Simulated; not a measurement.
# Fe3W: a trial structure relaxed

Aim: relax Fe3W from this start, A15 type (Pm-3n, No. 223), and see where it ends.

Program: an electronic-structure code. Level of theory: DFT PBE, scalar-relativistic, plane waves, PAW. These are calculated values, not measurements.

## 1. The structure to begin with

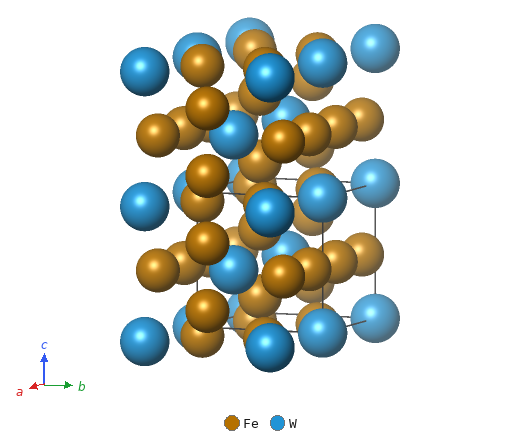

Start, viewed slightly off an axis; iron orange, tungsten blue. 2×1×2 cells are drawn. Atoms on the faces are drawn again on the opposite ones.

Coordinates:

```xyz
8
Lattice="4.6069 0.0000 0.0000 0.0000 4.6069 0.0000 0.0000 0.0000 4.6069" Properties=species:S:1:pos:R:3 pbc="T T T"
Fe    0.0000    2.3035    1.1517
Fe    0.0000    2.3035    3.4552
Fe    1.1517    0.0000    2.3035
Fe    3.4552    0.0000    2.3035
Fe    2.3035    3.4552    0.0000
Fe    2.3035    1.1517    0.0000
W     0.0000    0.0000    0.0000
W     2.3035    2.3035    2.3035
```

## 2. Quick check of gap, pressure and forces

Input file input.yaml:

```yaml
crystal:
  lattice:
    - [4.6069202479, 0.0, 0.0]
    - [0.0, 4.6069202479, 0.0]
    - [0.0, 0.0, 4.6069202479]
  atoms:
    - { symbol: Fe, position: [0.0, 0.5, 0.25], spin: 4.0 }
    - { symbol: Fe, position: [0.0, 0.5, 0.75], spin: 4.0 }
    - { symbol: Fe, position: [0.25, 0.0, 0.5], spin: 4.0 }
    - { symbol: Fe, position: [0.75, 0.0, 0.5], spin: 4.0 }
    - { symbol: Fe, position: [0.5, 0.75, 0.0], spin: 4.0 }
    - { symbol: Fe, position: [0.5, 0.25, 0.0], spin: 4.0 }
    - { symbol: W, position: [0.0, 0.0, 0.0] }
    - { symbol: W, position: [0.5, 0.5, 0.5] }
basis:
  ecutwfc: 420
kpoints:
  mp_grid: { grid: [4, 4, 4] }
hamiltonian:
  xc: pbe
scf:
  occupations: { method: gaussian, width: 0.1 }
  lower_state_search: "off"
output:
  forces: true
  stress: true
  eigenvalues: true
  populations: true
magnetization:
  spin_polarized: true
```

Started as:

```
$ dft run input.yaml --threads 1 --pin off --max-ram 2560MiB --backend cpu --events-out ev --progress --plain --runs-dir out
```

Standard output:

```text
[... 44 lines left out ...]
SCF 1 converged in 12 iterations: F = -47652.119083 eV  dr2 = 4.22e-8
SCF converged after 12 iterations
Magnetization: 10.9203 μB (67.4602 up, 56.5398 down)
Absolute magnetization: 13.3161 μB (∫|ρ↑−ρ↓|, with the PAW one-centre terms)
Spin contamination: 0.4871 ħ² per cell (⟨S²⟩ above its minimum at these occupations)
Per-site moments (μB) at R_I (Å): [(1.9714644372286836, 0.950177301129375), (1.9714644372286843, 0.950177301129375), (1.971464437228683, 0.950177301129375), (1.971464437228683, 0.950177301129375), (1.9714644372286825, 0.950177301129375), (1.971464437228683, 0.950177301129375), (-0.36313683007630837, 1.0623305180012852), (-0.3631368300763082, 1.0623305180012852)]
Free energy (F): -47652.119083 eV
Harris-Foulkes:  -47652.119083 eV  (|F-HF|=3.45e-8)
Internal energy: -47652.093791 eV  (E = F + TS)
E sigma→0 (E₀):  -47652.106437 eV
Entropy (-TS):   -0.025292 eV (-3.161 meV/atom)
Fermi energy:    20.323285 eV
--- Per-component energies (eV) ---
  E_band       = -1339.371773
  E_kinetic    = 3017.430966
  E_local      = -13908.733220  (includes V_loc(G=0)·N_el)
  E_nonlocal   = 1303.314724
  E_hartree    = 5840.827492
  E_xc         = -1245.813211
  E_vxc        = -1394.659588  (∫ρ·V_xc dr)
  E_paw        = -25319.478028  (= ΣΔE_a)
  E_vpaw       = -2038.359506  (= ΣTr[D̂ρ^β])
  E_aug_tail   = 0.003613  (compensation charges beyond the density's cutoff)
  E_ewald      = -17339.646126
  E_smearing   = -0.025292  (= −TS)
  E_closure    = 0.000000  (closes the sum)
  Σ components = -47652.119083   (vs F -47652.119083, Δ=0.00e0)
--- Forces (eV/Å), atoms counted from 1 ---
  atom   1  Fe     0.00000000    -0.00000000    -0.00000000
  atom   2  Fe    -0.00000000    -0.00000000     0.00000000
  atom   3  Fe     0.00000000     0.00000000    -0.00000000
  atom   4  Fe    -0.00000000    -0.00000000     0.00000000
  atom   5  Fe    -0.00000000     0.00000000     0.00000000
  atom   6  Fe     0.00000000     0.00000000     0.00000000
  atom   7  W      0.00000000    -0.00000000    -0.00000000
  atom   8  W      0.00000000     0.00000000     0.00000000
  max |Σ_I F_I| component: 1.07e-16 eV/Å
--- Stress (GPa, compression-positive) ---
        8.190148       0.000000       0.000000
       -0.000000       8.190148       0.000000
       -0.000000       0.000000       8.190148
  P = ⅓ Tr σ = 8.1901 GPa (81.901 kbar)
--- Band table (eV; the first three rows and the last of 20) ---
  k-point 0 ↑: bands = ["-67.7718", "-67.7546", "-67.7546", "-67.6868", "-67.6868", "-67.6868", "-53.3345", "-53.3343", "-34.0329", "-34.0329", "-33.9961", "-33.8623", "-33.8623", "-33.8623", "-33.7761", "-33.7761", "-33.7761", "-33.7714", "-33.7714", "-33.7714", "-33.7466", "-33.7466", "-33.7466", "-33.5007", "-33.5007", "-33.5007", "-17.5927", "-17.5927", "-17.5927", "-17.5803", "-17.5803", "-17.5803", "11.3836", "15.0686", "15.0686", "15.9865", "16.2408", "16.2408", "16.2408", "16.3567", "16.3567", "16.3567", "16.6636", "16.9530", "17.1691", "17.1691", "17.1691", "17.4700", "17.4700", "17.8974", "17.8974", "18.0727", "18.0727", "18.0727", "19.0034", "19.0034", "19.0034", "19.0512", "19.0512", "19.0512", "19.1461", "19.1461", "19.1717", "19.1717", "19.1717", "21.2035", "21.2035", "21.2035", "21.3481", "21.3481", "21.3481", "21.3723", "21.3723", "21.9217", "21.9217", "21.9217", "23.8795", "27.6368", "27.6368", "29.4812", "29.4812", "29.4812", "29.9438", "29.9438", "29.9438", "31.7551", "31.7551", "33.0005", "33.5905"]
  k-point 1 ↑: bands = ["-67.7675", "-67.7564", "-67.7465", "-67.6974", "-67.6868", "-67.6868", "-53.3345", "-53.3344", "-34.0311", "-34.0175", "-33.9422", "-33.8597", "-33.8597", "-33.8467", "-33.7876", "-33.7876", "-33.7861", "-33.7678", "-33.7587", "-33.7587", "-33.7505", "-33.7505", "-33.7502", "-33.5780", "-33.5008", "-33.5008", "-17.5950", "-17.5901", "-17.5901", "-17.5864", "-17.5811", "-17.5811", "11.9295", "14.7621", "15.4181", "15.4187", "15.9958", "15.9958", "16.3287", "16.4280", "16.4530", "16.4530", "16.5854", "16.8387", "16.8568", "17.2672", "17.2672", "17.4914", "17.8607", "17.9352", "18.1194", "18.1194", "18.1593", "18.1892", "18.5339", "18.5339", "18.7199", "18.9601", "19.0360", "19.0506", "19.0506", "19.1632", "19.3191", "19.3766", "19.3766", "20.4076", "20.4076", "20.4670", "21.2602", "21.3056", "21.4029", "21.8933", "21.8933", "21.9248", "23.1526", "23.1526", "24.7166", "26.0408", "28.2115", "28.3420", "28.3420", "28.6470", "29.5696", "30.1056", "30.1056", "32.3968", "33.4755", "33.6599", "34.1409"]
  k-point 2 ↑: bands = ["-67.7611", "-67.7611", "-67.7228", "-67.7228", "-67.6868", "-67.6868", "-53.3346", "-53.3346", "-34.0247", "-34.0247", "-33.8573", "-33.8573", "-33.8141", "-33.8141", "-33.7911", "-33.7911", "-33.7622", "-33.7622", "-33.7596", "-33.7596", "-33.7590", "-33.7590", "-33.7487", "-33.7487", "-33.5009", "-33.5009", "-17.5949", "-17.5949", "-17.5867", "-17.5867", "-17.5828", "-17.5828", "13.3641", "13.3641", "15.3333", "15.3333", "15.8843", "15.8843", "16.3362", "16.3362", "16.4962", "16.4962", "16.6141", "16.6141", "17.2127", "17.2127", "17.4599", "17.4599", "18.0523", "18.0523", "18.1255", "18.1255", "18.2067", "18.2067", "18.6916", "18.6916", "18.7301", "18.7301", "18.9133", "18.9133", "19.0615", "19.0615", "19.3073", "19.3073", "19.4912", "19.4912", "19.7796", "19.7796", "21.4313", "21.4313", "22.0206", "22.0206", "22.3661", "22.3661", "24.4550", "24.4550", "24.9067", "24.9067", "26.2321", "26.2321", "28.4012", "28.4012", "31.4166", "31.4166", "32.3322", "32.3322", "32.6267", "32.6267", "33.2263"]
  k-point 9 ↓: bands = ["-65.3956", "-65.3956", "-65.3956", "-65.3956", "-65.3956", "-65.3956", "-53.5252", "-53.5252", "-31.5696", "-31.5696", "-31.5696", "-31.5696", "-31.5696", "-31.5696", "-31.5366", "-31.5366", "-31.4730", "-31.4730", "-31.4730", "-31.4730", "-31.4730", "-31.4730", "-31.4560", "-31.4560", "-31.4560", "-31.4560", "-17.8481", "-17.8481", "-17.8481", "-17.8481", "-17.8481", "-17.8481", "15.7567", "15.7567", "15.7567", "15.7567", "15.7567", "15.7567", "16.1197", "16.1197", "17.4948", "17.4948", "17.4948", "17.4948", "19.0065", "19.0065", "19.0065", "19.0065", "19.0065", "19.0065", "19.0504", "19.0504", "19.0504", "19.0504", "19.0504", "19.0504", "20.9017", "20.9017", "20.9017", "20.9017", "20.9017", "20.9017", "22.0610", "22.0610", "22.0610", "22.0610", "22.0610", "22.0610", "22.4897", "22.4897", "23.2468", "23.2468", "23.2468", "23.2468", "23.9451", "23.9451", "23.9451", "23.9451", "23.9451", "23.9451", "33.8229", "33.8229", "33.8229", "33.8229", "33.8229", "33.8229", "34.5842", "34.5842", "34.5842"]
--- Löwdin populations: 8 sites ---
  site symbol       q [e]    m [muB]
     0     Fe     15.7840     2.0422
     1     Fe     15.7840     2.0422
     2     Fe     15.7840     2.0422
     3     Fe     15.7840     2.0422
     4     Fe     15.7840     2.0422
     5     Fe     15.7840     2.0422
     6      W     13.9459    -0.5489
     7      W     13.9459    -0.5489
  spilling = 0.011322 (of n_electrons = 124.000000)
```

It took 20 s on 1 thread of Arm Neoverse V1, shared host; peak memory 0.46 GiB.

Per atom:

```
atom  moment in the atom's sphere (μB)  Löwdin electrons
 Fe1                              1.97             15.78
 Fe2                              1.97             15.78
 Fe3                              1.97             15.78
 Fe4                              1.97             15.78
 Fe5                              1.97             15.78
 Fe6                              1.97             15.78
  W7                             -0.36             13.95
  W8                             -0.36             13.95
```

The Löwdin counts miss 1.40 of the 124 electrons, which the atomic orbitals do not span, so they are no charges.

From the probe: pressure 8.2 GPa, largest force 0.00 eV/Å, gap on this mesh none (metal). Stress or forces are large, so a loose relaxation on a coarse mesh comes first.

(Continued in part 2 of 3.)
